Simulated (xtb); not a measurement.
**GFN1-xTB run of CH7AlFN (SMILES [NH3+][AlH2-][CH2]F)**

What is the vertical singlet–triplet gap of CH7AlFN at GFN1-xTB? 

Program for the calculation: xtb 6.7.1.

17 further runs of the same task are left out: 17 set aside as unsound or not needed.

**1. The molecule**

The species is CH7AlFN (11 atoms), meant as a singlet with charge 0. SMILES: `[NH3+][AlH2-][CH2]F`. The shape comes from GFN2-xTB, which is rough for such elements, and wasn't checked as a minimum. This is one conformer, not always the lowest.

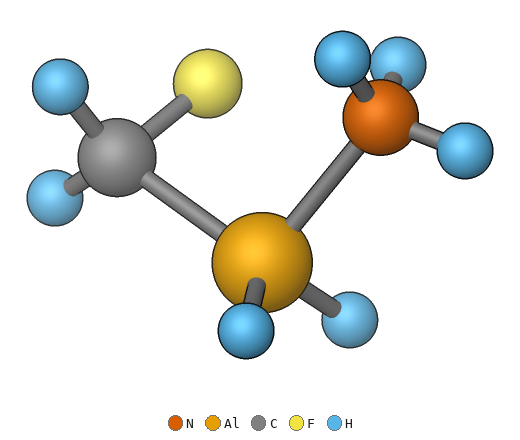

The structure, seen from a chosen angle (nitrogen orange, aluminium amber, carbon grey, fluorine yellow, hydrogen blue).

**2. Energy and forces at GFN1-xTB**

The input, start.xyz:

```xyz
11
CH7AlFN
N     -1.247010     0.770360     0.377180
Al     0.198470     0.213610    -0.974440
C      1.412640    -0.827720     0.272890
F      0.261890    -1.527890     0.773900
H     -1.610440    -0.093220     0.777990
H     -2.015260     1.259100    -0.074340
H     -0.899470     1.352030     1.137020
H      0.632790     1.618530    -1.470650
H     -0.699950    -0.694460    -1.863160
H      1.911850    -0.449020     1.173030
H      2.054490    -1.621320    -0.129430
```

Launch:

```console
$ xtb start.xyz --gfn 1 --grad > start.out 2> xtb.err
```

What it wrote:

```text
* xtb version 6.7.1
[...]
          :  # basis functions                  36          :
[...]
          :  # electrons                        26          :
[...]
          :  Hamiltonian                  GFN1-xTB          :
[...]
          :  net charge                          0          :
          :  unpaired electrons                  0          :
[...]
   *** convergence criteria satisfied after 8 iterations ***
[...]
         ::                     SUMMARY                     ::
         :::::::::::::::::::::::::::::::::::::::::::::::::::::
         :: total energy             -15.538958269324 Eh    ::
         :: gradient norm              0.021470995700 Eh/a0 ::
         :: HOMO-LUMO gap              5.945819225955 eV    ::
         ::.................................................::
         :: SCC energy               -15.639138181254 Eh    ::
         :: -> electrostatic           0.039305084570 Eh    ::
         :: repulsion energy           0.103059872237 Eh    ::
         :: dispersion energy         -0.002879960308 Eh    ::
         :: halogen bond corr.         0.000000000000 Eh    ::
         :: add. restraining           0.000000000000 Eh    ::
         :: total charge              -0.000000000000 e     ::
         :::::::::::::::::::::::::::::::::::::::::::::::::::::
[...]
        13        2.0000           -0.3893240             -10.5940 (HOMO)
        14                         -0.1708192              -4.6482 (LUMO)
[...]
     #   Z sym  total        # sym  WBO       # sym  WBO       # sym  WBO
 ---------------------------------------------------------------------------
     1   7      3.251 --     6      0.936     7      0.936     5      0.924
                             2      0.423
     2  13      3.196 --     9      0.864     8      0.846     3      0.804
                             1      0.423     4      0.172
     3   6      3.651 --    11      0.958    10      0.957     4      0.822
                             2      0.804
     4   9      1.060 --     3      0.822     2      0.172
     5   1      0.958 --     1      0.924
     6   1      0.956 --     1      0.936
     7   1      0.953 --     1      0.936
     8   1      0.971 --     2      0.846
     9   1      0.975 --     2      0.864
    10   1      1.014 --     3      0.957
[...]
          | TOTAL ENERGY              -15.538958269324 Eh   |
          | GRADIENT NORM               0.021470995700 Eh/α |
          | HOMO-LUMO GAP               5.945819225955 eV   |
           -------------------------------------------------
[...]
```

Standard error:

```text
normal termination of xtb
```

It took 0.034 s on 1 thread of Arm Neoverse N1, shared host.

**3. The triplet at the same level**

The input, .CHRG:

```
0
```

The input, .UHF:

```
2
```

The input, struc.tmol:

```
$coord
     -2.356507374670      1.455769417367      0.712766899686  n
      0.375053943954      0.403664397481     -1.841424724880  al
      2.669502712691     -1.564164107875      0.515687362149  c
      0.494900374778     -2.887293648554      1.462459047848  f
     -3.043290540142     -0.176160269338      1.470188027698  h
     -3.808289469913      2.379354163516     -0.140482240105  h
     -1.699751957317      2.554966412278      2.148656398222  h
      1.195799794402      3.058578424491     -2.779125725181  h
     -1.322713800932     -1.312339204508     -3.520862126358  h
      3.612872891366     -0.848524824479      2.216705435970  h
      3.882423425782     -3.063850760378     -0.244587252310  h
$end
```

Launch:

```console
$ xtb struc.tmol --json --grad --gfn 1 -P 1 > struc.out
```

What it wrote:

```text
* xtb version 6.7.1
[...]
          :  # basis functions                  36          :
[...]
          :  # electrons                        26          :
[...]
          :  Hamiltonian                  GFN1-xTB          :
[...]
          :  net charge                          0          :
          :  unpaired electrons                  2          :
[...]
   *** convergence criteria satisfied after 19 iterations ***
[...]
         ::                     SUMMARY                     ::
         :::::::::::::::::::::::::::::::::::::::::::::::::::::
         :: total energy             -15.277387437289 Eh    ::
         :: gradient norm              0.114356186243 Eh/a0 ::
         :: HOMO-LUMO gap              0.158721325197 eV    ::
         ::.................................................::
         :: SCC energy               -15.377567349216 Eh    ::
         :: -> electrostatic           0.026273003782 Eh    ::
         :: repulsion energy           0.103059872235 Eh    ::
         :: dispersion energy         -0.002879960308 Eh    ::
         :: halogen bond corr.         0.000000000000 Eh    ::
         :: add. restraining           0.000000000000 Eh    ::
         :: total charge              -0.000000000131 e     ::
         :::::::::::::::::::::::::::::::::::::::::::::::::::::
[...]
        14        0.9556           -0.1478799              -4.0240 (HOMO)
        15        0.0443           -0.1420470              -3.8653 (LUMO)
[...]
     #   Z sym  total        # sym  WBO       # sym  WBO       # sym  WBO
 ---------------------------------------------------------------------------
     1   7      3.293 --     5      0.918     6      0.916     7      0.906
                             2      0.494
     2  13      2.948 --     9      0.776     8      0.702     1      0.494
                             3      0.457     4      0.181     7      0.105
     3   6      3.402 --    10      0.944    11      0.936     4      0.908
                             2      0.457
     4   9      1.173 --     3      0.908     2      0.181
     5   1      1.024 --     1      0.918
     6   1      1.058 --     1      0.916
     7   1      1.139 --     1      0.906     2      0.105
     8   1      0.903 --     2      0.702
     9   1      0.911 --     2      0.776
    10   1      1.039 --     3      0.944
[...]
          | TOTAL ENERGY              -15.277387437289 Eh   |
          | GRADIENT NORM               0.114356186243 Eh/α |
          | HOMO-LUMO GAP               0.158721325197 eV   |
           -------------------------------------------------
[...]
```

Standard error:

```text
normal termination of xtb
```

It took 0.038 s on 1 thread of Arm Neoverse N1, shared host.

**4. Outcome**

Level: GFN1-xTB.

| quantity | value |
| --- | --- |
| singlet: total energy | -15.53896 Eh |
| singlet: dipole moment | 4.94 D |
| singlet: HOMO energy | -10.59 eV |
| singlet: LUMO energy | -4.65 eV |
| singlet: HOMO–LUMO gap | 5.95 eV |
| singlet: dispersion energy | -7.56 kJ/mol |
| singlet: largest force on an atom | 0.657 eV/Å |
| triplet: total energy | -15.27739 Eh |
| triplet: dipole moment | 3.37 D |
| triplet: HOMO energy (partly filled) | -4.02 eV |
| triplet: LUMO energy | -3.87 eV |
| triplet: dispersion energy | -7.56 kJ/mol |
| triplet: largest force on an atom | 4.295 eV/Å |
| vertical energy of the triplet above the singlet | 7.118 eV |

The method runs without spin polarisation, so open shells lack the exchange term that lowers high spin: such gaps come out too high and can have the wrong sign. The largest force (singlet) is 0.66 eV/Å: the shape isn't a stationary point for this species at this level. At this shape the triplet lies 7.12 eV (687 kJ/mol) above the singlet.
